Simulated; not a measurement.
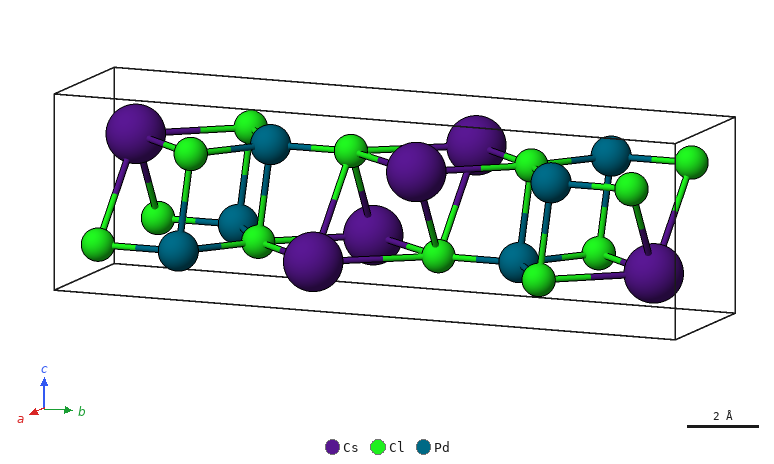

A ball-and-stick rendering, viewed slightly off an axis. The lines enclose the conventional unit cell; boundary atoms appear with their images. Cell: a = 4.34 Å, b = 19.07 Å, c = 5.65 Å, α = 90.00°, β = 90.00°, γ = 90.00°.

Shown is a generated cell, made by putting these elements into a known structure type (the compound may or may not exist in this form), as it stood before any relaxation. It was the input of a calculation with the program.

Q: Summary of the structure:

A: The formula is CsPdCl$_{2}$. It is base-centred orthorhombic, space group Cmcm (No. 63). One cell contains 4 Cs, 4 Pd, 8 Cl, 16 atoms in all. Cs is linked to eight Cl in a distorted cubic arrangement at about 3.4 to 3.6 Å. The neighbours of Pd are five Cl in a distorted trigonal bipyramidal arrangement at about 2.5 to 2.8 Å. Cl takes two kinds of site: 4c with four Pd and two Cs in a distorted octahedral arrangement (about 2.7 to 2.8 Å to Pd, 3.4 Å to Cs); 4c with six Cs and one Pd (about 3.6 Å to Cs, 2.5 Å to Pd). With all bonds counted the structure is a three-dimensional framework. Leaving out the bonds to Cs, what remains is PdCl2 layers parallel to (010).

Electronic-structure method: DFT, PAW plane waves, PBEsol, spin-orbit. Parameters: a kinetic-energy cutoff of 420 eV, k-points about 0.37 Å⁻¹ apart, Gaussian smearing of 0.13 eV, spinor wavefunctions.

Q: Which atoms carry magnetic moments in this run, and how do they order?

A: The state reached is ferromagnetic. Sizes: Pd 0.6 μB; net moment 1.9 μB in the run's cell of 8 atoms.

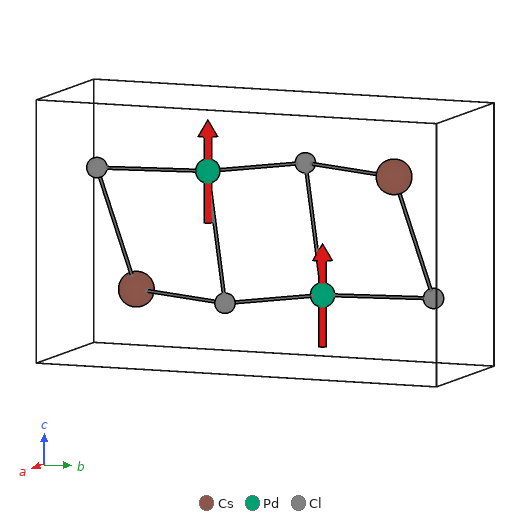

Site moments above 0.25 μB as arrows, small induced ones on non-metal atoms left out (red along the largest or up, blue against, purple across). The run's cell of 8 atoms is drawn, so axes and origin can differ from the first picture.

Q: What does the calculation say: metal or gapped?

A: A metal: bands cross the Fermi level.

Q: List the Bader charges.

A: Cs +0.84 e; Pd +0.41 e; Cl -0.70 to -0.55 e.

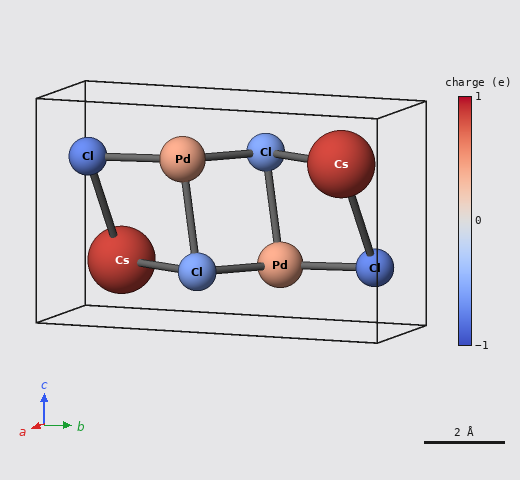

The atoms coloured by those charges. The run's cell of 8 atoms is drawn, so axes and origin can differ from the first picture.

Q: Can this geometry be taken as optimised?

A: No. The largest force is 0.44 eV/Å, on Cl. The pressure is -3.0 GPa, so the cell would contract.

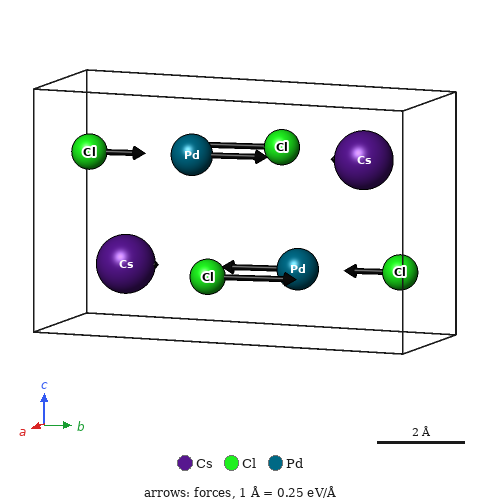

The forces as arrows. The run's cell of 8 atoms is drawn, so axes and origin can differ from the first picture.

The run behind this (8 atoms in its input) took 2.2 min of wall time on 4 threads (processor not recorded). The program was a development build.
